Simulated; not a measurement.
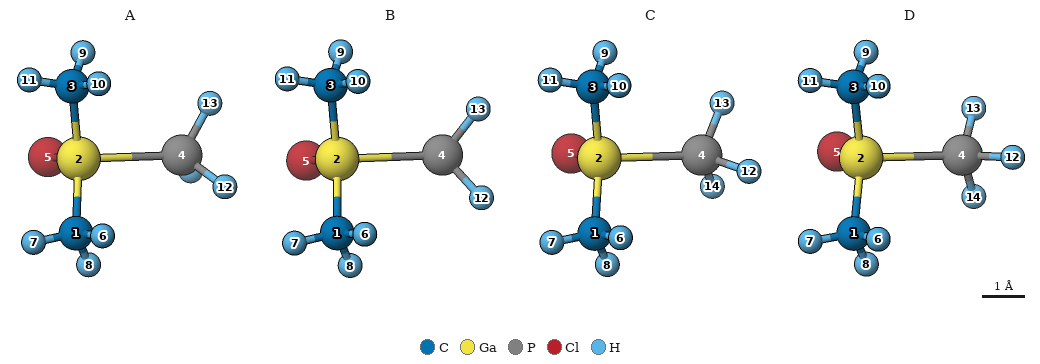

4 geometries from one relaxation of C2H9ClGaP, in shuffled order. Style: ball-and-stick. Shown at a tilt.

The start comes from PBE-D4/def2-SVP.

These are results of RKS PBE0-D4/def2-TZVP, not measurements. Set-up: force threshold 0.005 eV/Å; at most 150 steps.

Q: Put them in the order of the run, from the start to the converged end.

A: B, A, C, D. They are steps 0, 11, 15, 25, at +8.86 kJ/mol, +3.72 kJ/mol, +1.68 kJ/mol relative to the last. Over 21 accepted moves (25 points after the start) the energy falls by 8.86 kJ/mol. The largest force component goes from 0.62 to 0.0019 eV/Å. The line search rejected the trial steps at points 7, 18, 19, 23 of the run, counted from 0. The forces were under the threshold at step 5 (counted from 0), but the run went on from there. The atom that moves furthest after the best rigid fit is H13 (1.22 Å). By element the largest moves are H 1.22 Å, Cl 0.34 Å, C 0.17 Å, Ga 0.11 Å, P 0.01 Å. Near-neighbour distances that change, for instance: Ga2–P4 2.664 → 2.587 Å, P4–H12 1.434 → 1.414 Å, C1–H6 1.109 → 1.092 Å, C1–Ga2 1.981 → 1.969 Å. Bond angles that change, for instance: Ga2–P4–H13 123.3° → 113.0°, Ga2–P4–H12 122.5° → 130.2°, P4–Ga2–Cl5 92.1° → 85.8°. Among other motions, groups turn about Ga2–P4 by about 60°.

Timing: the PBE0-D4/def2-TZVP relaxation behind this (14 atoms in its input) took 3.1 min on 4 threads of Arm Neoverse V2. Launch command: `dft run in.yaml --threads 4 --pin off --events-out ev --progress --plain --max-ram 11315MiB`. The host was shared, and the program was a development build.
